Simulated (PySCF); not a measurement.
# NMR shielding calculation, with input and output: C₄H₁₂Si₂

The run: NMR shielding calculation of C₄H₁₂Si₂. Method and program: GIAO PBE0/pcSseg-1 NMR shielding, non-relativistic, IEF-PCM cyclohexane (PySCF 2.14.0).

The geometry comes from this level: PBE0-D3(BJ)/def2-SVP. It belongs to a series of runs on one base structure; here: solvent cyclohexane. Figures and captions count atoms from 1; the log counts them from 0 in places.

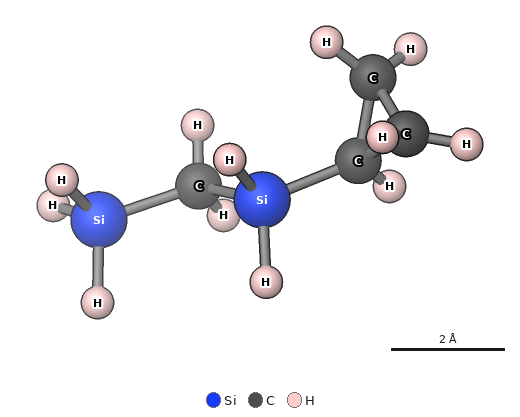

**Figure 1.** The input geometry (ball-and-stick view, seen at a tilt). Bond lengths as drawn: C–C 1.49 to 1.51 Å, C–H 1.09 to 1.10 Å, C–Si 1.87 to 1.88 Å and H–Si 1.50 Å.

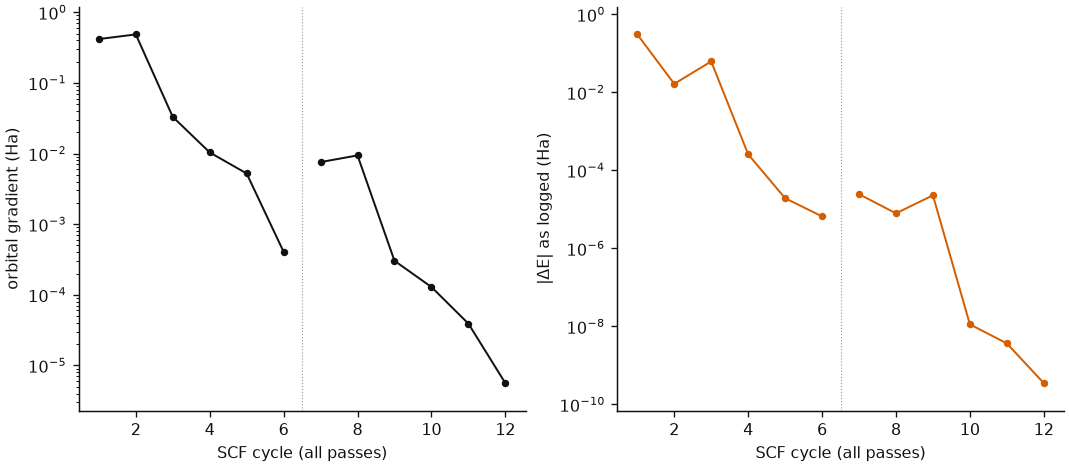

**Figure 2.** Convergence of the self-consistent field: orbital gradient and size of the energy change against the SCF cycle. The dotted line marks the change from a coarse to the final integration grid. The first 6 cycles use a coarse grid, the final grid takes over at cycle 7, and the field converges after 12 cycles in all.

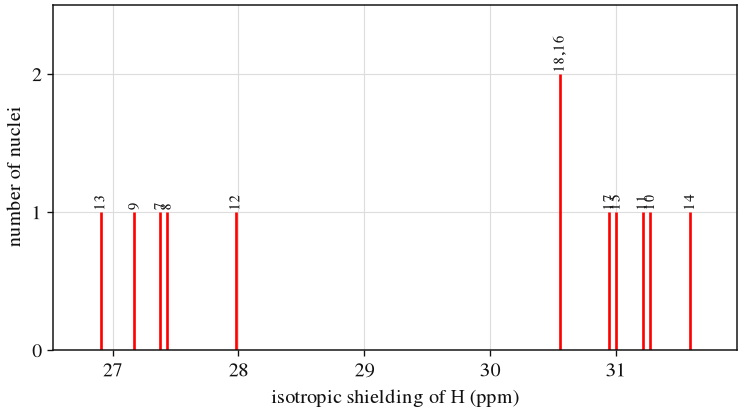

**Figure 3.** Isotropic shieldings of the hydrogen nuclei in this fixed geometry, labelled by atom number; shielding grows to the right, so chemical shift grows to the left. The least shielded is H13 (26.9 ppm), the most shielded H14 (31.6 ppm).

The input and output of the run follow.

## Input file
```
{"job": {"kind": "nmr", "xc": "PBE0", "basis": "pcSseg-1", "solvent": "cyclohexane", "pop": false}, "charge": 0, "multiplicity": 1}
Si    -3.313721    -0.141867     0.429855
C     -1.698181     0.197236    -0.469675
Si    -0.150158    -0.494572     0.348820
C      1.396176    -0.035178    -0.590271
C      2.041912     1.312426    -0.366205
C      2.721709     0.077378     0.123832
H     -3.549469    -1.614502     0.545044
H     -3.274769     0.434610     1.809654
H     -4.473148     0.463148    -0.297412
H     -1.772303    -0.216665    -1.490625
H     -1.575337     1.289050    -0.577407
H     -0.020601     0.068932     1.732462
H     -0.276952    -1.982861     0.463494
H      1.451479    -0.413186    -1.618188
H      1.598112     1.985482     0.374792
H      2.463040     1.827105    -1.234202
H      2.747861    -0.103967     1.203081
H      3.614947    -0.267360    -0.404124
```

The first line tells a small driver script what to run in PySCF; the rest is the geometry in Å.

## Log
```
coarse grid: 15032 points
cycle   1  E = -738.0431511457  dE =  3.046e-01  |g| = 4.173e-01  |ddm| = 3.648e+00
cycle   2  E = -738.0266902034  dE =  1.646e-02  |g| = 4.854e-01  |ddm| = 7.633e-01
cycle   3  E = -738.0885618569  dE = -6.187e-02  |g| = 3.304e-02  |ddm| = 4.548e-01
cycle   4  E = -738.0888193374  dE = -2.575e-04  |g| = 1.037e-02  |ddm| = 4.371e-02
cycle   5  E = -738.0888385997  dE = -1.926e-05  |g| = 5.217e-03  |ddm| = 1.374e-02
cycle   6  E = -738.0888451929  dE = -6.593e-06  |g| = 4.066e-04  |ddm| = 4.335e-03
final grid: 133152 points
cycle   7  E = -738.1241956937  dE = -2.442e-05  |g| = 7.561e-03  |ddm| = 2.376e-02
cycle   8  E = -738.1241878032  dE =  7.890e-06  |g| = 9.407e-03  |ddm| = 1.468e-02
cycle   9  E = -738.1242106286  dE = -2.283e-05  |g| = 3.032e-04  |ddm| = 7.931e-03
cycle  10  E = -738.1242106398  dE = -1.125e-08  |g| = 1.290e-04  |ddm| = 3.465e-04
cycle  11  E = -738.1242106435  dE = -3.653e-09  |g| = 3.913e-05  |ddm| = 1.267e-04
cycle  12  E = -738.1242106439  dE = -3.506e-10  |g| = 5.625e-06  |ddm| = 4.337e-05
converged SCF energy = -738.1242106439

GIAO shielding tensors (ppm)
atom      isotropic    diamagn.    paramagn.     s11        s22        s33       span
  0 Si     420.027     878.110    -458.084    392.597    396.859    470.623     78.027
  1 C      197.078     259.659     -62.581    193.484    198.096    199.654      6.170
  2 Si     372.780     882.094    -509.313    322.673    368.146    427.523    104.850
  3 C      189.650     252.722     -63.071    158.459    183.369    227.124     68.665
  4 C      180.509     252.402     -71.892    151.289    175.140    215.100     63.810
  5 C      180.794     254.815     -74.021    154.011    174.697    213.675     59.664
  6 H       27.381      27.638      -0.258     23.884     25.797     32.461      8.577
  7 H       27.433      27.799      -0.367     23.902     26.010     32.386      8.484
  8 H       27.173      26.949       0.224     23.587     24.894     33.038      9.451
  9 H       31.272      32.411      -1.140     25.623     29.789     38.403     12.781
 10 H       31.213      33.362      -2.149     25.112     30.433     38.094     12.982
 11 H       27.978      31.626      -3.648     23.658     28.198     32.077      8.419
 12 H       26.904      30.716      -3.812     22.515     26.470     31.728      9.213
 13 H       31.589      32.306      -0.716     24.415     28.406     41.947     17.533
 14 H       30.999      31.712      -0.713     25.317     28.275     39.405     14.088
 15 H       30.557      30.152       0.405     24.862     25.951     40.858     15.995
 16 H       30.948      31.338      -0.390     24.695     28.380     39.769     15.073
 17 H       30.552      29.872       0.680     24.564     26.070     41.021     16.457
```

## Results in brief

```tsv
quantity	value
outcome	converged
total energy	−738.124211 hartree
HOMO	−8.03 eV
LUMO	0.74 eV
dipole moment	1.68 D
isotropic shielding, Si	372.8 to 420.0 ppm
isotropic shielding, C	180.5 to 197.1 ppm
isotropic shielding, H	26.9 to 31.6 ppm
hardware	1 CPU thread, shared host
wall time	17 s
peak memory	1.1 GiB
```
